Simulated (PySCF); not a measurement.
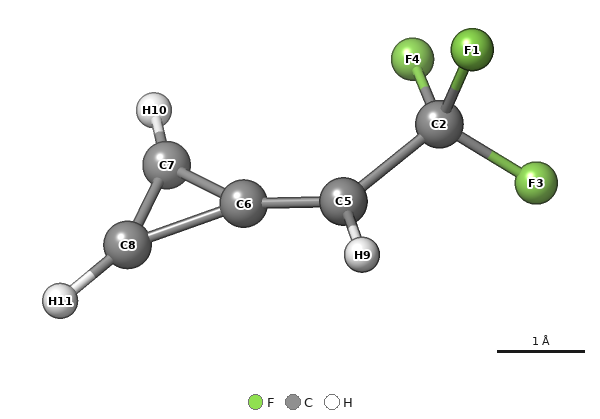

Fig. 1: The structure (ball-and-stick view, seen at a tilt; atoms are numbered from 1 in the order of the input).

**C5H3F3: NMR shielding calculation**

C5H3F3, computed with GIAO HCTH407/pcSseg-1 NMR shielding, non-relativistic, gas phase (PySCF 2.14.0).

Some settings of this run were made unusual or wrong on purpose. The geometry comes from this level: GFN2-xTB. Figures and captions count atoms from 1; the log counts them from 0 in places.

**Input file**
```
{"job": {"kind": "nmr", "xc": "HCTH407", "basis": "pcSseg-1", "pop": true, "scf": {"aux": "cc-pvdz-ri", "max_cycle": 91}}, "charge": 0, "multiplicity": 1}
F     -2.534840     0.193839    -0.568518
C     -1.701748     0.060053     0.485997
F     -2.444976    -0.516573     1.455246
F     -1.433596     1.305395     0.911381
C     -0.480080    -0.721902     0.157280
C      0.725725    -0.208109     0.288313
C      1.622960     0.866507     0.630057
C      2.160836    -0.269782     0.205749
H     -0.659090    -1.725153    -0.190706
H      1.729663     1.864760     0.977709
H      3.020570    -0.846367    -0.034653
```

The first line tells a small driver script what to run in PySCF; the rest is the geometry in Å.

Hardware: 1 CPU thread, shared host.

Command:
```bash
OMP_NUM_THREADS=1 python <driver script> task.json out
```

**Log**
```
final grid: 106968 points
cycle   1  E = -491.4674209440  dE =  1.346e+00  |g| = 9.887e-01  |ddm| = 3.181e+00
cycle   2  E = -491.1743592401  dE =  2.931e-01  |g| = 1.707e+00  |ddm| = 1.699e+00
cycle   3  E = -491.6300692088  dE = -4.557e-01  |g| = 1.312e-01  |ddm| = 1.064e+00
cycle   4  E = -491.6335445650  dE = -3.475e-03  |g| = 6.181e-02  |ddm| = 1.716e-01
cycle   5  E = -491.6342305467  dE = -6.860e-04  |g| = 3.035e-02  |ddm| = 7.885e-02
cycle   6  E = -491.6344754066  dE = -2.449e-04  |g| = 6.686e-03  |ddm| = 3.690e-02
cycle   7  E = -491.6344855674  dE = -1.016e-05  |g| = 2.535e-03  |ddm| = 7.812e-03
cycle   8  E = -491.6344867956  dE = -1.228e-06  |g| = 5.576e-04  |ddm| = 2.262e-03
cycle   9  E = -491.6344868435  dE = -4.783e-08  |g| = 2.843e-04  |ddm| = 7.407e-04
cycle  10  E = -491.6344868587  dE = -1.523e-08  |g| = 1.549e-04  |ddm| = 3.456e-04
cycle  11  E = -491.6344868645  dE = -5.817e-09  |g| = 2.136e-05  |ddm| = 1.528e-04
cycle  12  E = -491.6344868646  dE = -6.264e-11  |g| = 1.186e-05  |ddm| = 2.688e-05
converged SCF energy = -491.6344868646

GIAO shielding tensors (ppm)
atom      isotropic    diamagn.    paramagn.     s11        s22        s33       span
  0 F      227.897     473.145    -245.249    142.539    216.127    325.023    182.484
  1 C       46.597     241.755    -195.159     44.638     47.472     47.680      3.042
  2 F      227.694     471.263    -243.569    142.268    215.870    324.944    182.675
  3 F      254.792     477.460    -222.668    171.934    253.967    338.476    166.541
  4 C      108.007     256.985    -148.978     55.317    120.535    148.168     92.850
  5 C       65.138     247.929    -182.791    -41.300     23.951    212.765    254.065
  6 C       44.619     252.333    -207.714    -61.638      7.154    188.340    249.978
  7 C       49.445     255.043    -205.597    -57.574     16.643    189.267    246.841
  8 H       27.023      30.571      -3.548     23.754     27.927     29.388      5.634
  9 H       23.270      32.212      -8.942     20.552     24.448     24.808      4.256
 10 H       23.640      32.564      -8.924     21.799     23.945     25.175      3.376
```

**What the run reported**

| quantity | value |
| --- | --- |
| outcome | converged |
| total energy | −491.634487 hartree |
| HOMO | −5.97 eV |
| LUMO | −2.36 eV |
| dipole moment | 4.46 D |
| isotropic shielding, F | 227.7 to 254.8 ppm |
| isotropic shielding, C | 44.6 to 108.0 ppm |
| isotropic shielding, H | 23.3 to 27.0 ppm |
| wall time | 16 s |
| peak memory | 0.52 GiB |

**Diagnosis**

Some settings of this run were drawn to be unusual or wrong. It converged; results that depend on the unusual settings are not reference values.

Hardware used: one thread of Arm Neoverse V1. The machine was shared with other jobs.
